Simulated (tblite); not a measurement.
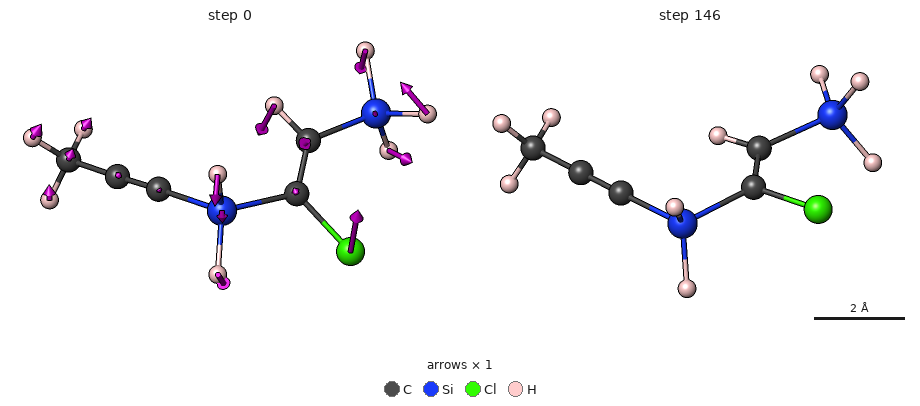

The structure of C5H9ClSi2 before (left) and after (right) a relaxation, at one scale. The purple arrows give the displacements, at their true length.

Style: ball-and-stick. Shown from a free direction.

Level of theory: GFN2-xTB geometry optimisation, gas phase (tblite). 

**Summarise the run.**

Over 146 geometry steps the energy falls by 0.190 eV. The Cl atom moves most after the best rigid fit: 1.32 Å. By element the largest moves are Cl 1.32 Å, H 1.15 Å, C 0.44 Å, Si 0.31 Å. Near-neighbour distances that change, for instance: Cl–Si 3.449 → 3.216 Å, C–Si 1.841 → 1.883 Å, C–Si 1.879 → 1.843 Å, H–Si 1.493 → 1.466 Å. Among the angles between lasting bonds that change: Si–C–H 110.0° → 119.7°, C–C–Si 130.4° → 124.4°, Si–C–C 122.1° → 128.1°. Among other motions, groups turn about C–Si by about 50°. Cost: 1.1 s on 1 thread of Arm Neoverse V2 (shared host).
